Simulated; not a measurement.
# A thicker film of SrO (110) from five thinner ones

In a field along its normal an insulating film takes a dipole p. Written as a length, p/(ε₀AE), it should grow by 1 − 1/ε for each ångström added.

**Method.** Plane waves with PAW datasets (the program's set soft_2), PBEsol; rocksalt films relaxed at a bulk in-plane lattice constant near the measured one, then held in weak fields of both signs with a dipole correction (A is the cell's area, E the outer field).

```tsv
run	distance between the outer atoms (Å)	p/(ε₀AE) (Å)
5 units	7.007	7.939
6 units	8.839	9.170
8 units	12.439	11.861
9 units	14.232	13.205
12 units	19.643	17.206
16 units	26.853	?
```

**Question.** What value belongs in the row marked “?”, and how far can the other rows tell?

A least-squares line through the 5 rows shown has slope 0.7369 and intercept 2.7151; no row lies more than 0.060 Å off it. That slope means ε = 1/(1 − 0.7369) = 3.80. At 26.853 it gives 0.7369 × 26.853 + 2.7151 = 22.503 Å, beyond the rows fitted. Rounding and scatter of the rows alone allow about ±0.138 Å there.

The run itself gives 22.547 Å: a miss of +0.044 Å, or 0.2 % of the value. The length is met to within 1 %, though ε is more sensitive than the length: the two thickest films give ε = 3.86.

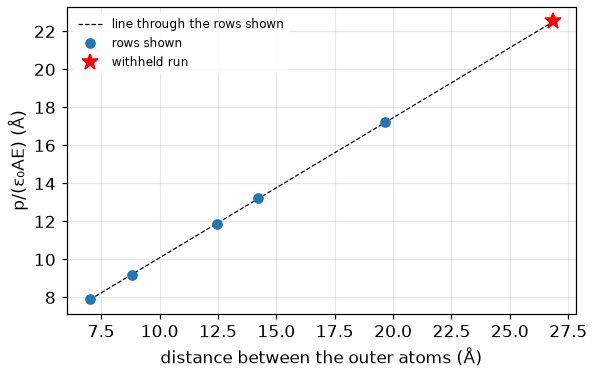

The fit and the withheld run.

Caveats: This is the electronic response alone. A unit is one step of the cut along the normal (a plane, a pair of planes or a cell), and the layers relax along it, away from their bulk spacing where the functional's lattice constant differs from the one held.

Measured cost of this study's runs, whether or not they are used above (PBEsol, SrO, k-mesh 8×6×1, cutoff 420 eV), all on 4 threads of Arm Neoverse V1, shared host:

| run | atoms | runs | wall time |
| --- | --- | --- | --- |
| relaxation of atoms | 10 | 3 | 69 to 96 s each |
| SCF | 10 | 3 | 20 to 28 s each |
| relaxation of atoms | 12 | 1 | 1.9 min |
| SCF | 12 | 3 | 27 to 32 s each |
| relaxation of atoms | 16 | 3 | 2.4 to 2.9 min each |
| SCF | 16 | 3 | 43 to 60 s each |
| relaxation of atoms | 18 | 1 | 3.7 min |
| SCF | 18 | 3 | 59 to 74 s each |
| relaxation of atoms | 24 | 3 | 5.3 to 7.3 min each |
| SCF | 24 | 3 | 1.7 to 2.1 min each |
| relaxation of atoms | 32 | 1 | 11 min |
| SCF and DOS | 32 | 1 | 3.2 min |
| SCF | 32 | 2 | 3.6 to 3.8 min each |

[Logs are printed without paths, hosts, clocks, repeated set-up lines and the standing remarks that a program may print on its own settings, such as how far it seeks lower states.]
